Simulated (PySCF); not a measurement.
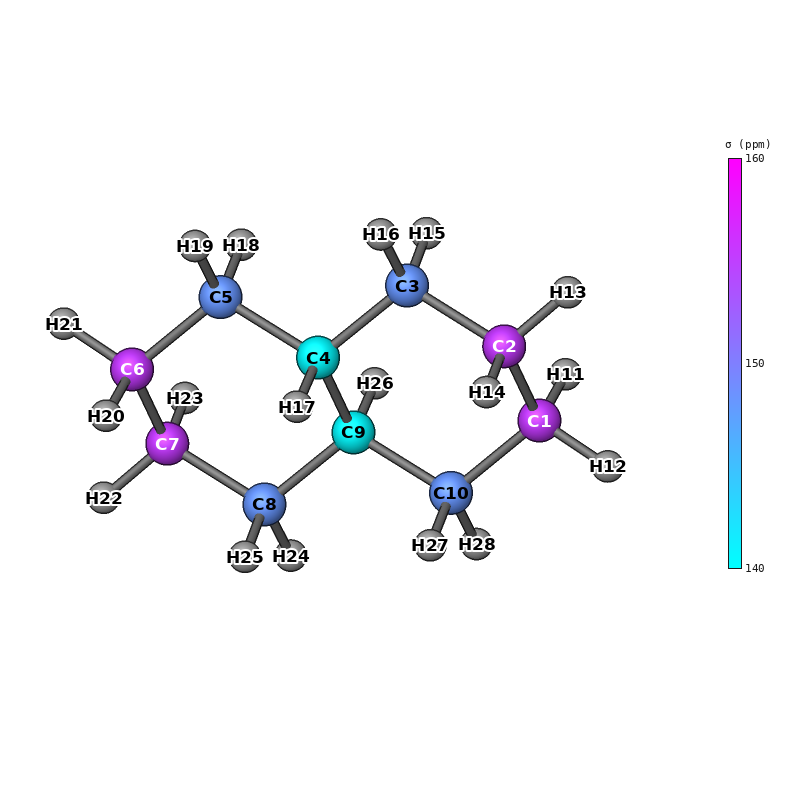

Atoms are coloured by their isotropic NMR shieldings (C only, the others grey). Computed geometry: PBE0-D3(BJ)/def2-SVP optimisation. No frequency run is at hand to confirm it as a minimum. Level of theory: GIAO PBE0/pcSseg-1 NMR shielding, non-relativistic, gas phase (PySCF 2.14.0).

Give the isotropic NMR shieldings of the C atoms atom by atom.

```tsv
atom	σ (ppm)
C1	155.4
C2	155.4
C3	148.2
C4	140.4
C5	148.2
C6	155.4
C7	155.4
C8	148.2
C9	140.4
C10	148.2
```

The PBE0/pcSseg-1 NMR shielding run behind this (28 atoms in its input) took 77 s on one thread (processor not recorded).
